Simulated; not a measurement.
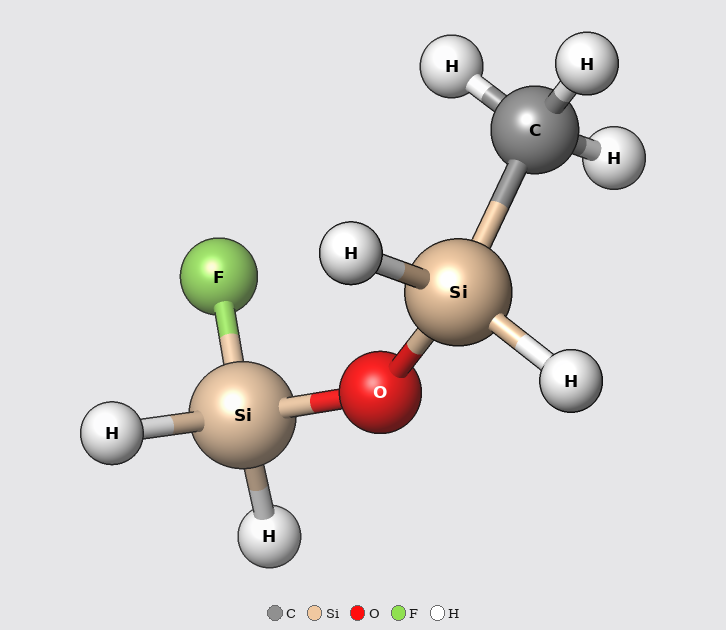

Rendered structure (ball-and-stick style).

The computed structure is the end point of a PBE0-D4/def2-TZVP optimisation.

Describe the molecule.

It has 12 atoms: 1 carbon, 7 hydrogen, 1 fluorine, 1 oxygen and 2 silicon (CH₇FOSi₂). As SMILES it reads `C[SiH2]O[SiH2]F`. It has no ring. Among its groups: Si–H bond, Si–O bond. This geometry has C1 symmetry. Coordination: 1 C tetrahedral; 2 Si tetrahedral; 1 O bent.

The parts below concern this one geometry. Atoms keep their numbers from picture to picture.

### Shape

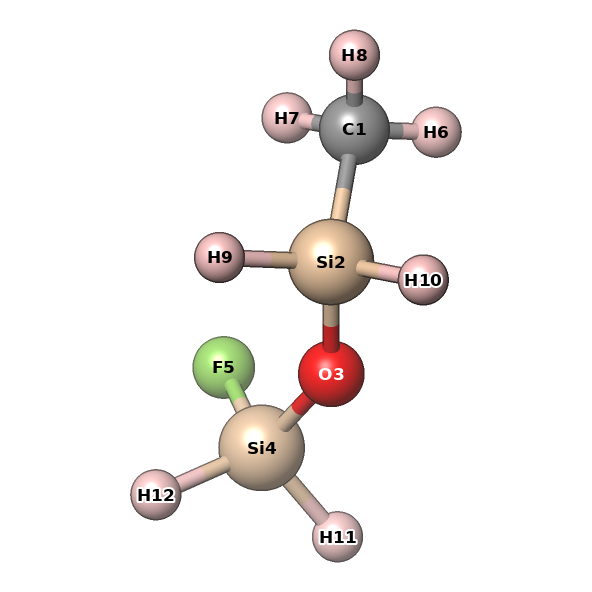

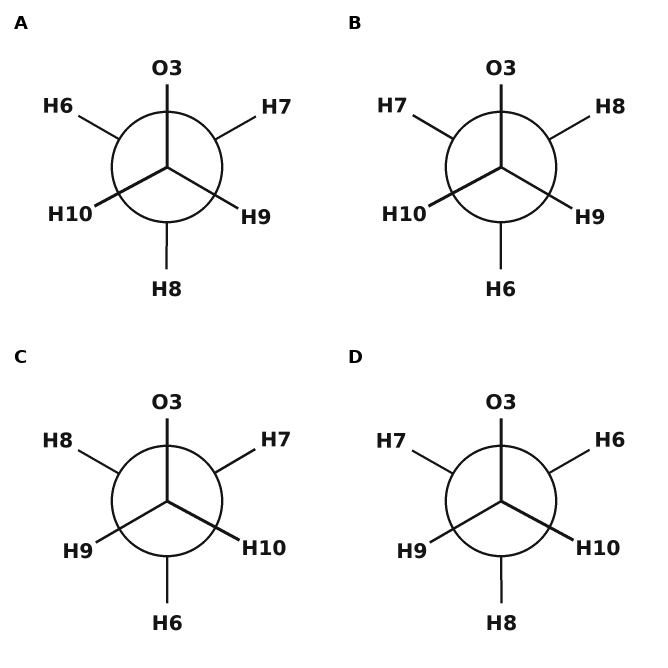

Distant atoms are faded towards the background colour. Bonds that would overlap in a projection are set slightly apart.

Which Newman projection shows the view along Si2–C1, with Si2 in front?

Answer. A. The torsion angle O3–Si2–C1–H6 is −60°, synclinal (gauche).

### Levels of theory compared

Program: an electronic-structure code.

At this fixed geometry, give HOMO energy (eV), dipole (D), HOMO–LUMO gap (eV) at these levels: B3LYP-D4/def2-TZVPP; PBE-D4/def2-TZVPP; r2SCAN-D4/def2-TZVPP; ωB97M-V/def2-TZVPP.

| level | HOMO energy (eV) | dipole (D) | HOMO–LUMO gap (eV) |
| --- | --- | --- | --- |
| B3LYP-D4/def2-TZVPP | −8.57 | 0.86 | 8.75 |
| PBE-D4/def2-TZVPP | −7.35 | 0.85 | 6.87 |
| r2SCAN-D4/def2-TZVPP | −7.70 | 0.85 | 7.64 |
| ωB97M-V/def2-TZVPP | −11.05 | 0.85 | 13.13 |

### Charges

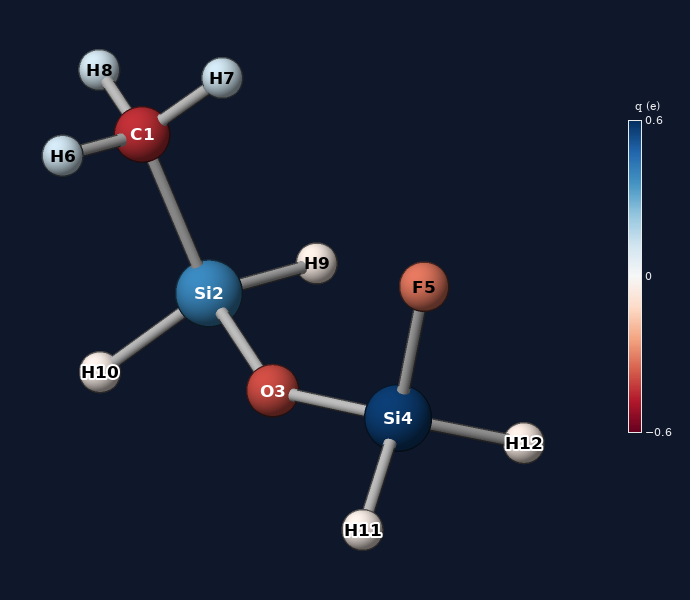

Atoms are coloured by their Mulliken charges. Properties computed with RKS ωB97M-V/def2-TZVPP.

Which atom carries the highest charge (most positive or least negative)?

Answer. Si4 (0.57 e).

And the lowest?

Answer. C1 (−0.44 e).

Give the Mulliken charges atom by atom.

```
atom  value (e)
  C1      −0.44
 Si2       0.39
  O3      −0.39
 Si4       0.57
  F5      −0.32
  H6       0.12
  H7       0.12
  H8       0.12
  H9      −0.04
 H10      −0.04
 H11      −0.04
 H12      −0.05
```

### Vibrations

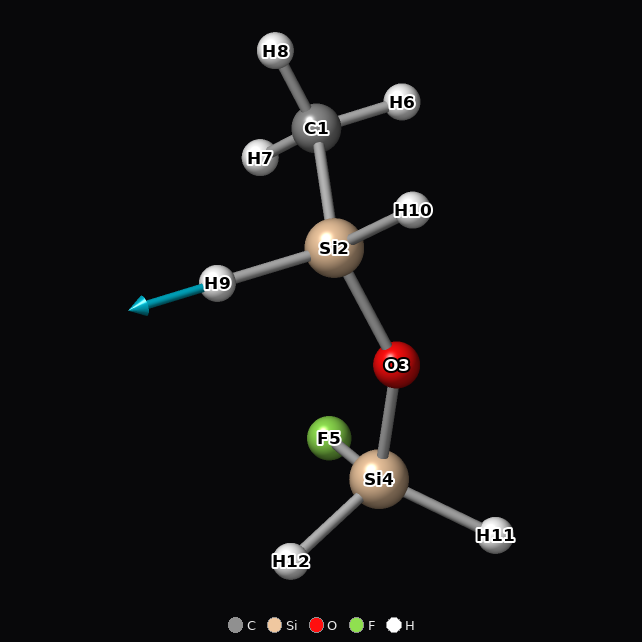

The arrows show one normal mode. Harmonic vibrations computed with RKS PBE0-D4/def2-TZVP at a stationary point of the same level.

Describe the motion.

Answer. Mostly Si–H stretching.

At what wavenumber does it lie?

Answer. 2208 cm⁻¹; it is mode 24 of 30 counted from the lowest.

Mulliken values depend strongly on the basis set and can even reverse the polarity of a bond.

Wall-clock times with 12 atoms in the input: PBE-D4/def2-TZVPP single point, 4.6 s; B3LYP-D4/def2-TZVPP single point, 9 s; r2SCAN-D4/def2-TZVPP single point, 9.5 s; wB97M-V/def2-TZVPP single point, 22 s; PBE0-D4/def2-TZVP relaxation, 4 min; PBE0-D4/def2-TZVP vibrational analysis, 4.7 min. They ran on 4 threads of Arm Neoverse N1. Launch command: `dft run in.yaml --threads 4 --pin off --events-out ev --progress --plain --max-ram 10444MiB`. Each time covers all that its run computed. The hosts were shared with other jobs. The program was a development build.
